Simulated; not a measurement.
# SrHfO3 (model cell, started as cubic perovskite with Hf in the octahedra): following an unstable mode, part 2 of 3

Which phase does SrHfO3 (model cell, started as cubic perovskite with Hf in the octahedra) fall into along its unstable mode, and how much energy does it gain?

DFT PBEsol, scalar-relativistic, plane waves, PAW; PAW set soft_1.

So far, highest frequency on the path or at a solved wavevector (cm⁻¹): step 2 (response at finite wavevector) 866. Also lowest frequency on the path (cm⁻¹): step 2 -176.

The structure was built from a prototype and need not be the compound's stable phase.

## Step 4: The mode frozen in, largest atomic shift 0.32 Å

The atoms are moved along the unstable eigenvector, the largest shift by 0.32 Å, with the cell fixed.

The input, input.yaml:

```yaml
crystal:
  lattice:
    - [4.1062838629, 4.1062838629, 0.0]
    - [4.1062838629, 0.0, 4.1062838629]
    - [4.1062838629, 0.0, -4.1062838629]
  atoms:
    - { symbol: Sr, position: [0.0, 0.5, 0.5] }
    - { symbol: Sr, position: [0.0, 0.0, 0.0] }
    - { symbol: Hf, position: [0.5, 0.25, 0.75] }
    - { symbol: Hf, position: [0.5, 0.75, 0.25] }
    - { symbol: O, position: [0.5551043663, 0.5, 0.5] }
    - { symbol: O, position: [0.4448956337, 0.0, 0.0] }
    - { symbol: O, position: [0.0, -0.0551043663, 0.5] }
    - { symbol: O, position: [0.0, 0.5551043663, 0.0] }
    - { symbol: O, position: [0.4448956337, 0.0551043663, 0.5] }
    - { symbol: O, position: [0.5551043663, 0.4448956337, 0.0] }
kpoints:
  mp_grid: { grid: [6, 6, 6] }
hamiltonian:
  xc: pbesol
  pseudopotentials: { kind: paw, paw: { folder: soft_1 }, xc_functional: pbe }
scf:
  occupations: { method: gaussian, width: 0.02 }
output:
  forces: true
  stress: true
  eigenvalues: true
```

Started as:

```bash
dft run input.yaml --threads 8 --pin off --max-ram 16384MiB --backend cpu --events-out ev --progress --plain --runs-dir out
```

Numbers of over 12 decimals in the logs are rounded to 6 here.

What it wrote:

```text
[...]
Crystal: 10 atoms, lattice volume = 138.477 Å³
Basis set: ecut = 420 eV, 2733 PW (Γ), exchange–correlation on 80×80×80 points (8 copies of the dense FFT grid, shifted against one another)
Bands: 65, of which v1, the nominal top of the filled ones, is band 54 counted from 1 (53 counted from 0)
Symmetry: 12 space group operations
[...]
k-points: 32 of 216
[...]
k-point 0: bands = [... 50 lower, 9.9194, 9.9264, 9.9264, 10.0351, 14.1205, 14.1277, 14.1277, 15.0638, ... 5 higher]
  k-point 1: bands = [... 50 lower, 9.6462, 9.8182, 9.9165, 9.9165, 14.4162, 14.4592, 14.4592, 15.5617, ... 5 higher]
  k-point 2: bands = [... 50 lower, 9.3783, 9.6846, 9.6846, 9.7207, 15.1363, 15.1363, 15.1867, 16.3180, ... 5 higher]
  k-point 31: bands = [... 50 lower, 9.4103, 9.4103, 9.7162, 9.7162, 15.5572, 15.5572, 16.2197, 16.2197, ... 5 higher]
[key lines of the parts left out:]
SCF converged after 10 iterations
Free energy (F): -41565.904409 eV
Fermi energy:    12.085482 eV
P = ⅓ Tr σ = -2.7508 GPa (-27.508 kbar)
```

Elapsed: 4.5 s, on 8 threads of Intel Xeon at 2.70GHz, shared host; peak memory 0.83 GiB.

This step gave:

```
pressure                         : -2.751 GPa
gap on the k-mesh                : 4.070 eV
energy from the undistorted cell : -34.32 meV/atom
```

The energy, extrapolated to zero smearing, is -34.32 meV/atom against the undistorted cell.

The run ends at a pressure of -2.75 GPa, with forces up to 0.14 eV/Å.

## Step 5: Energy along the mode, all amplitudes (two of the runs are shown above)

An imaginary frequency means negative curvature, so the energy should fall and then rise again as anharmonic terms take over.

Numbers from this step:

```
depth at the lowest point sampled  : 34.32 meV/atom
largest atomic shift at that point : 0.32 Å
```

Energy from the parent against largest atomic shift:

```
largest atomic shift (Å)  energy from the parent (meV/atom)
                   0.000                                  0
                   0.040                             -0.867
                   0.080                              -3.40
                   0.140                              -9.87
                   0.220                              -21.5
                   0.320                              -34.3
                   0.450                              -29.2
                   0.600                               50.9
```

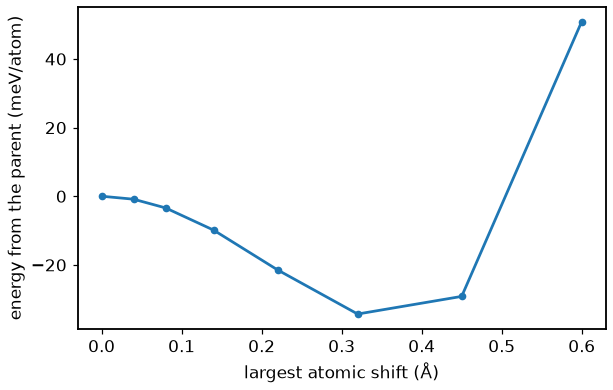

Energy from the parent, plotted against largest atomic shift.

Displacement at unit largest shift by atom:

```
atom   x (Å)   y (Å)   z (Å)   size
 Sr1   0.000   0.000   0.000  0.000
 Sr2   0.000   0.000   0.000  0.000
 Hf3   0.000   0.000   0.000  0.000
 Hf4   0.000   0.000   0.000  0.000
  O5   0.707   0.707   0.000  1.000
  O6  -0.707  -0.707   0.000  1.000
  O7  -0.707   0.000  -0.707  1.000
  O8   0.707   0.000   0.707  1.000
  O9   0.000  -0.707   0.707  1.000
 O10   0.000   0.707  -0.707  1.000
```

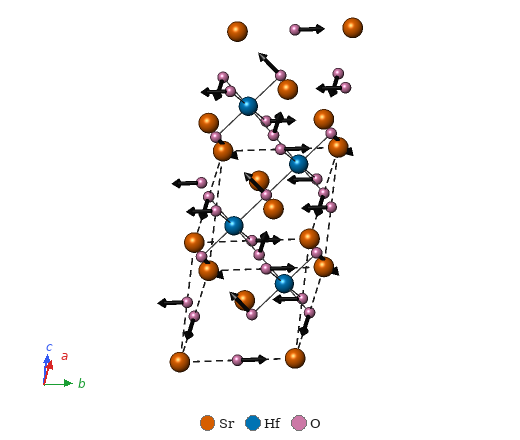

Displacement at unit largest shift as arrows, the longest 1.000 Å. 1×1×2 cells are drawn. Some periodic images of atoms are drawn too.

The lowest of the steps tried is at 0.32 Å, 34.3 meV/atom below the parent; the bottom of the well need not coincide with a step.

## Step 6: Relaxing from the distorted cell

Starting from the lowest point found, all atoms and the cell are let go, so that strain and other modes of the same symmetry can join in.

Changes to input.yaml since step 4:

```diff
@@ -22,3 +22,3 @@
 scf:
-  occupations: { method: gaussian, width: 0.02 }
+  occupations: { method: fixed }
 output:
@@ -27 +27,6 @@
   eigenvalues: true
+relax:
+  adjacent_minimum: "off"
+  f_tol: 0.002
+  max_steps: 120
+  cell: { stress_tol: 0.03 }
```

What it wrote:

```text
[...]
Crystal: 10 atoms, lattice volume = 138.477 Å³
Basis set: ecut = 420 eV, 2733 PW (Γ), exchange–correlation on 80×80×80 points (8 copies of the dense FFT grid, shifted against one another)
Bands: 65, of which v1, the nominal top of the filled ones, is band 54 counted from 1 (53 counted from 0)
Symmetry: 12 space group operations
[...]
k-points: 32 of 216
[...]
SCF iter   1: F=—  HF=-41568.328851 eV  |F-HF|=—  |Δ(HF+E_count)|=         —  Δρ=9.22e-2  dr2=9.43e0  ethr=3.10e-3  ⟨swp⟩=5.2  Hψ=7174  notcnv=0  defer=243
[...]
SCF iter  10: F=-41565.904409 eV  HF=-41565.904409 eV  |F-HF|=3.13e-10  |Δ(HF+E_count)|=   5.14e-9  Δρ=1.31e-6  dr2=1.64e-9  ethr=9.26e-11  ⟨swp⟩=17.2  Hψ=13170  notcnv=0
SCF 1 converged in 10 iterations: F = -41565.904409 eV  dr2 = 1.64e-9
[...]
relax step   1: F+E_penalty+E_count = -41565.90440878 eV  Δ(F+E_penalty+E_count) = +0.000e0 eV  max|allowed force component| = 1.009e-1 eV/Å  Δτ_max = 0.0000 Å  P = -2.751 GPa  Ω = 138.477 Å³  (10 SCF iters, dr2 threshold 1.00e-7 eV, accepted)
Crystal: 10 atoms, lattice volume = 134.480 Å³
Basis set: ecut = 420 eV, 2661 PW (Γ), exchange–correlation on 80×80×80 points (8 copies of the dense FFT grid, shifted against one another)
[...]
iter 1 solved again at ethr=1.39e-5 eV; its pass at ethr=3.10e-3 eV (dr2=1.50e-2 eV) is discarded
[...]
SCF iter   7: F=-41565.958888 eV  HF=-41565.958887 eV  |F-HF|=8.59e-8  |Δ(HF+E_count)|=   2.28e-7  Δρ=1.10e-5  dr2=8.82e-8  ethr=9.26e-10  ⟨swp⟩=13.9  Hψ=14048  notcnv=0
SCF 2 converged in 7 iterations: F = -41565.958888 eV  dr2 = 8.82e-8
relax step   2: F+E_penalty+E_count = -41565.95888755 eV  Δ(F+E_penalty+E_count) = -5.448e-2 eV  max|allowed force component| = 6.561e-2 eV/Å  Δτ_max = 0.0457 Å  P = +1.519 GPa  Ω = 134.480 Å³  energy of the carried Pulay correction = +9.467e-3 eV  (7 SCF iters, dr2 threshold 1.00e-6 eV, accepted)
Crystal: 10 atoms, lattice volume = 134.918 Å³
Basis set: ecut = 420 eV, 2685 PW (Γ), exchange–correlation on 80×80×80 points (8 copies of the dense FFT grid, shifted against one another)
[...]
SCF iter   5: F=-41565.966216 eV  HF=-41565.966217 eV  |F-HF|=6.19e-7  |Δ(HF+E_count)|=   2.34e-6  Δρ=3.10e-5  dr2=8.30e-7  ethr=9.26e-10  ⟨swp⟩=12.6  Hψ=14547  notcnv=0
SCF 3 converged in 5 iterations: F = -41565.966216 eV  dr2 = 8.30e-7
relax step   3: F+E_penalty+E_count = -41565.96621592 eV  Δ(F+E_penalty+E_count) = -7.328e-3 eV  max|allowed force component| = 2.431e-2 eV/Å  Δτ_max = 0.0108 Å  P = +0.968 GPa  Ω = 134.918 Å³  energy of the carried Pulay correction = +8.415e-3 eV  (5 SCF iters, dr2 threshold 1.00e-6 eV, accepted)
[...]
relax step   4: F+E_penalty+E_count = -41565.96863112 eV  Δ(F+E_penalty+E_count) = -2.415e-3 eV  max|allowed force component| = 1.563e-2 eV/Å  Δτ_max = 0.0142 Å  P = -0.437 GPa  Ω = 135.728 Å³  energy of the carried Pulay correction = +6.481e-3 eV  (6 SCF iters, dr2 threshold 1.00e-6 eV, accepted)
[...]
relax step   5: F+E_penalty+E_count = -41565.97013355 eV  Δ(F+E_penalty+E_count) = -1.502e-3 eV  max|allowed force component| = 3.694e-4 eV/Å  Δτ_max = 0.0054 Å  P = -0.006 GPa  Ω = 135.481 Å³  energy of the carried Pulay correction = +7.069e-3 eV  (5 SCF iters, dr2 threshold 7.94e-7 eV, accepted)
[...]
relax step   6: F+E_penalty+E_count = -41565.96371576 eV  Δ(F+E_penalty+E_count) = +6.418e-3 eV  max|allowed force component| = 2.994e-4 eV/Å  Δτ_max = 0.0000 Å  P = -0.093 GPa  Ω = 135.481 Å³  stress off target by 1.22e-1 GPa  SCF on the basis re-selected at this cell (its energy is not comparable with the rows above)  (8 SCF iters)
[...]
relax step   7: F+E_penalty+E_count = -41565.96392734 eV  Δ(F+E_penalty+E_count) = -2.116e-4 eV  max|allowed force component| = 1.393e-5 eV/Å  Δτ_max = 0.0005 Å  P = -0.004 GPa  Ω = 135.404 Å³  energy of the carried Pulay correction = +1.835e-4 eV  (4 SCF iters, dr2 threshold 3.74e-8 eV, accepted)
[...]
SCF iter   1: F=—  HF=-41565.963759 eV  |F-HF|=—  |Δ(HF+E_count)|=         —  Δρ=6.89e-6  dr2=3.90e-8  ethr=1.31e-6  ⟨swp⟩=3.9  Hψ=12983  notcnv=0  defer=283
eigensolver tolerance schedule: the retry pair's looser diagonalisation over-reported the residual by 36104.55 of it (diagonalisation noise at an unbounded share of the residual, at the tolerance the schedule requests for it); recorded, not acted on — ethr = c·dr2/N_el stays at c = 1.0e-1
[...]
SCF iter   2: F=—  HF=-41565.963764 eV  |F-HF|=—  |Δ(HF+E_count)|=   5.51e-6  Δρ=4.51e-6  dr2=2.35e-8  ethr=3.62e-11  ⟨swp⟩=4.1  Hψ=6258  notcnv=0  defer=279
[...]
SCF iter   5: F=-41565.963764 eV  HF=-41565.963764 eV  |F-HF|=0.00e0  |Δ(HF+E_count)|=  1.46e-10  Δρ=1.60e-7  dr2=2.02e-11  ethr=1.00e-12  ⟨swp⟩=15.7  Hψ=14565  notcnv=0
SCF 8 converged in 5 iterations: F = -41565.963764 eV  dr2 = 2.02e-11
[...]
relax step   8: F+E_penalty+E_count = -41565.96376421 eV  Δ(F+E_penalty+E_count) = +1.631e-4 eV  max|allowed force component| = 2.894e-5 eV/Å  Δτ_max = 0.0000 Å  P = -0.006 GPa  Ω = 135.404 Å³  stress off target by 7.97e-3 GPa  SCF on the basis re-selected at this cell (its energy is not comparable with the rows above)  (5 SCF iters)
[...]
SCF converged after 5 iterations
Free energy (F): -41565.963764 eV
[...]
Internal energy: -41565.963764 eV  (E = F + TS)
E sigma→0 (E₀):  -41565.963764 eV
Fermi energy:    10.349027 eV
[...]
--- Forces (eV/Å), atoms counted from 1 ---
  atom   1  Sr     0.00000000    -0.00000000     0.00000000
  atom   2  Sr     0.00000000     0.00000000    -0.00000000
  atom   3  Hf     0.00000000    -0.00000000     0.00000000
  atom   4  Hf     0.00000000     0.00000000    -0.00000000
  atom   5  O     -0.00002894    -0.00002894    -0.00000000
  atom   6  O      0.00002894     0.00002894     0.00000000
  atom   7  O      0.00002894    -0.00000000     0.00002894
  atom   8  O     -0.00002894     0.00000000    -0.00002894
  atom   9  O      0.00000000     0.00002894    -0.00002894
  atom  10  O     -0.00000000    -0.00002894     0.00002894
  max |Σ_I F_I| component: 1.39e-17 eV/Å
--- Stress (GPa, compression-positive) ---
       -0.005570       0.001200       0.001200
        0.001200      -0.005570      -0.001200
        0.001200      -0.001200      -0.005570
  P = ⅓ Tr σ = -0.0056 GPa (-0.056 kbar)
--- Band table (eV; the first three rows and the last of 32) ---
  k-point 0: bands = [... 50 lower, 10.0585, 10.1749, 10.1749, 10.3490, 14.4175, 14.5330, 14.5330, 15.6233, ... 7 higher]
  k-point 1: bands = [... 50 lower, 9.8763, 10.0052, 10.1343, 10.1343, 14.7182, 14.8523, 14.8523, 16.1342, ... 7 higher]
  k-point 2: bands = [... 50 lower, 9.5931, 9.9029, 9.9222, 9.9222, 15.4884, 15.5102, 15.5102, 16.5456, ... 7 higher]
  k-point 31: bands = [... 50 lower, 9.7236, 9.7236, 9.9963, 9.9963, 15.8398, 15.8398, 16.5088, 16.5088, ... 7 higher]
--- Relaxed structure (6 steps of the walk, 6 accepted, 2 SCFs on fresh bases) ---
  F+E_penalty+E_count = -41565.96376421 eV   max|allowed force component| = 2.894e-5 eV/Å   (the final SCF, on the basis selected at the relaxed cell)
  cell:  # Å, volume = 135.4040 Å³
    - [4.086771, 4.086771, 1.734723475976807e-18]
    - [4.086771, 1.214306433183765e-17, 4.086771]
    - [4.064658, 0.022114, -4.064658]
  atoms:
    - { symbol: Sr, position: [-3.7184746384463785e-19, 0.5, 0.500000] }
    - { symbol: Sr, position: [-1.0561395253564394e-19, 0, 1.3729813829633735e-19] }
    - { symbol: Hf, position: [0.500000, 0.250000, 0.750000] }
    - { symbol: Hf, position: [0.500000, 0.750000, 0.250000] }
    - { symbol: O, position: [0.566445, 0.500000, 0.500000] }
    - { symbol: O, position: [0.433555, 5.022279786733582e-19, -5.077225699504003e-19] }
    - { symbol: O, position: [2.168404344971009e-19, -0.066445, 0.500000] }
    - { symbol: O, position: [-6.505213034913027e-19, 0.566445, 0.0] }
    - { symbol: O, position: [0.433555, 0.066445, 0.500000] }
    - { symbol: O, position: [0.566445, 0.433555, -2.7755575615628914e-17] }
```

Run time: 33 s. Hardware: 8 threads; peak memory 0.87 GiB.

Relaxation path:

```
step  energy less that of the first step (eV)  largest force component (eV/Å)  pressure (GPa)  volume (Å³)
   1                                   0.0000                          0.1009           -2.75       138.48
   2                                  -0.0545                          0.0656            1.52       134.48
   3                                  -0.0618                          0.0243            0.97       134.92
   4                                  -0.0642                          0.0156           -0.44       135.73
   5                                  -0.0657                          0.0004           -0.01       135.48
  6*                                  -0.0593                          0.0003           -0.09       135.48
   7                                  -0.0595                          0.0000            0.00       135.40
  8*                                  -0.0594                          0.0000           -0.01       135.40
```

Relaxation steps marked * repeat the geometry before them on a plane-wave basis chosen anew for their cell, so energy and pressure can jump there.

Forces are held to the 12 operations that the run works with; a distortion that breaks them can't arise in this run.

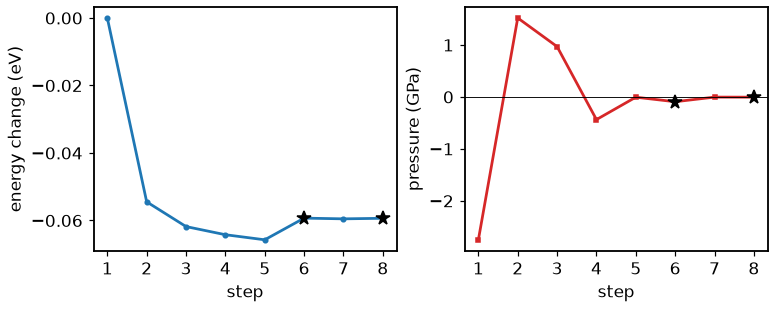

Energy and pressure along the relaxation. Stars mark steps on a basis chosen anew.

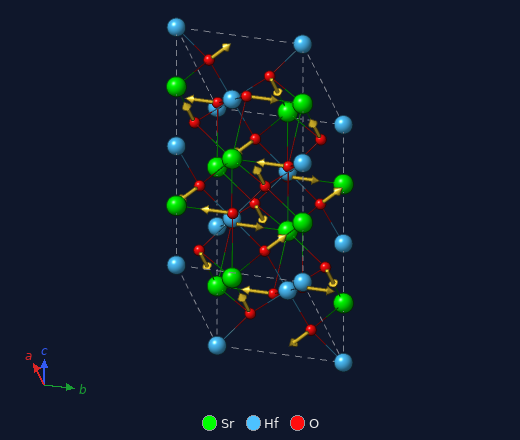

Displacements in the relaxation, exaggerated, measured against the changing cell; the longest in the cell stands for 0.07 Å. Bonds to atoms that aren't drawn are left out. Some periodic images of atoms are drawn too.

```
conventional cell, symmetrised  before   after  change
                         a (Å)   5.807   5.780  -0.5 %
                         b (Å)   5.807   5.780  -0.5 %
                         c (Å)  14.225  14.042  -1.3 %
              volume (Å³/atom)   13.85   13.54  -2.2 %
```

The atoms that moved most (Å, as changes of fractional coordinates times the final cell):

```
atom      dx      dy      dz  length
  O7  -0.046   0.000  -0.046   0.066
  O9   0.000  -0.046   0.046   0.066
  O6  -0.046  -0.046   0.000   0.066
  O8   0.046   0.000   0.046   0.066
 O10   0.000   0.046  -0.046   0.066
  O5   0.046   0.046   0.000   0.066
```

Numbers from this step:

```
pressure          : -0.005570 GPa
gap on the k-mesh : 4.068 eV
volume per atom   : 13.54 Å³
```

The distorted start has space group R-3c; the relaxation ends in R-3c.

## Step 7: The new phase in its own primitive cell

The relaxed structure is symmetrised, reduced to its primitive cell and relaxed tightly, as its phonons need.

input.yaml, the sections that differ from step 6:

```yaml
crystal:
  lattice:
    - [2.8897835576, 1.6684173149, 4.6806949284]
    - [-2.8897835576, 1.6684173149, 4.6806949284]
    - [0.0, -3.3368346297, 4.6806949284]
  atoms:
    - { symbol: Sr, position: [0.25, 0.25, 0.25] }
    - { symbol: Sr, position: [0.75, 0.75, 0.75] }
    - { symbol: Hf, position: [0.5, 0.5, 0.5] }
    - { symbol: Hf, position: [0.0, 0.0, 0.0] }
    - { symbol: O, position: [0.8164449123, 0.25, 0.6835550877] }
    - { symbol: O, position: [0.1835550877, 0.75, 0.3164449123] }
    - { symbol: O, position: [0.6835550877, 0.8164449123, 0.25] }
    - { symbol: O, position: [0.3164449123, 0.1835550877, 0.75] }
    - { symbol: O, position: [0.25, 0.6835550877, 0.8164449123] }
    - { symbol: O, position: [0.75, 0.3164449123, 0.1835550877] }
relax:
  adjacent_minimum: "off"
  f_tol: 0.001
  max_steps: 60
  cell: { stress_tol: 0.01 }
# kpoints, hamiltonian, scf, output: as in step 6
```

What it wrote:

```text
[...]
Crystal: 10 atoms, lattice volume = 135.404 Å³
Basis set: ecut = 420 eV, 2685 PW (Γ), exchange–correlation on 80×80×80 points (8 copies of the dense FFT grid, shifted against one another)
Bands: 65, of which v1, the nominal top of the filled ones, is band 54 counted from 1 (53 counted from 0)
Symmetry: 12 space group operations
[...]
k-points: 32 of 216
[...]
- { symbol: Hf, position: [0.5, 0.5, 0.5] }
    - { symbol: Hf, position: [0.0, 0.0, 0.0] }
    - { symbol: O, position: [0.8164449123, 0.25, 0.6835550877] }
    - { symbol: O, position: [0.1835550877, 0.75, 0.316445] }
    - { symbol: O, position: [0.6835550877, 0.816445, 0.250000] }
    - { symbol: O, position: [0.3164449123, 0.183555, 0.75] }
    - { symbol: O, position: [0.250000, 0.683555, 0.8164449123] }
    - { symbol: O, position: [0.750000, 0.3164449123, 0.1835550877] }
[key lines of the parts left out:]
SCF converged after 7 iterations
Free energy (F): -41565.963764 eV
Fermi energy:    10.349026 eV
P = ⅓ Tr σ = -0.0056 GPa (-0.056 kbar)
```

The job ended after 9.1 s (8 threads; peak memory 0.84 GiB; 56 s of CPU time).

Little changed from the start: no atom moved by 0.005 Å and no cell edge by 0.1 %.

Numbers from this step:

```yaml
pressure: -0.005577 GPa
direct_gap_on_mesh: 4.068 eV
```

The largest force component left is 0.041 meV/Å and the pressure is -0.006 GPa, within the tolerances set. The cell now holds 13.54 Å³/atom.

(Continued in part 3 of 3.)

[Logs are printed without paths, hosts, clocks, repeated set-up lines and the standing remarks that a program may print on its own settings, such as how far it seeks lower states.]

[Hosts, paths, dates, database ids (printed as entryN), source tags and the programs' standing remarks are cut or masked in the printed files.]
